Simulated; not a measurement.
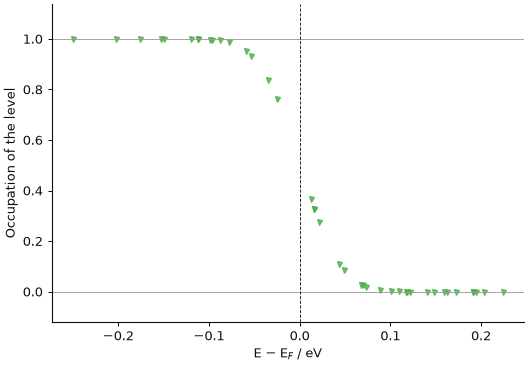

Occupations of the one-electron levels of the k mesh against their energy, from a run on PrC₂, space group Fmmm, 3 atoms in the cell, with the program.

**Which smearing scheme was used (Fermi-Dirac, Gaussian, Methfessel-Paxton or cold), and about what width?**

Gaussian smearing with a width of 0.05 eV. The occupations stay between 0 and 1 and die off fast, as an error function; the slope at the Fermi level is 1/(√π × width).

The run behind this (3 atoms in its input) took 16 s on 2 threads of Arm Neoverse V2, with a peak memory of 0.56 GiB. The host was shared with other jobs. The program was a development build.
